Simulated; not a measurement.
# Transmission over the surface Brillouin zone: Au(111) / one layer of Tc(0001) / Au(111)

Electrons pass Au(111) / one layer of Tc(0001) / Au(111) along the stacking direction (LDA). Each point is one wave vector in the plane, which is kept on the way through; one spin is counted, at 0.01 eV from the Fermi level. The mesh has 30 × 30 points. All parts share one lattice in the plane, so those that would have another are stretched or squeezed there. The atoms stand where they were built, without relaxation. Spin–orbit coupling is left out.

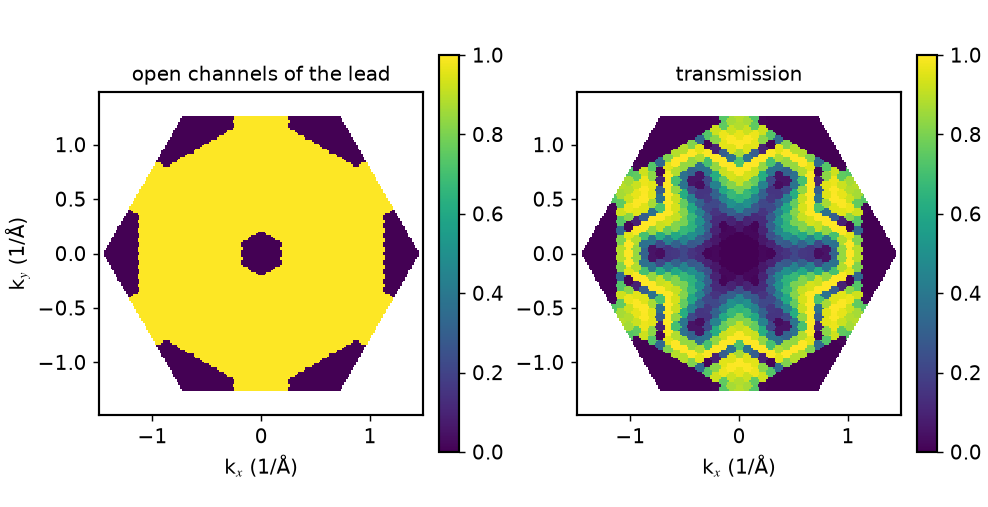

Averaged over the zone the lead offers 0.80 channels a cell and 0.48 passes, 60 %. Over 20 % of the zone the lead has no channel at this energy, so nothing can pass there.

Values given without a source come from calculations.

Measured cost: 2.4 min on 4 threads of Arm Neoverse V1, shared host (SCF and transmission, LDA, TcAu8, 9 atoms, k-mesh 15×15×2, cutoff 500 eV).
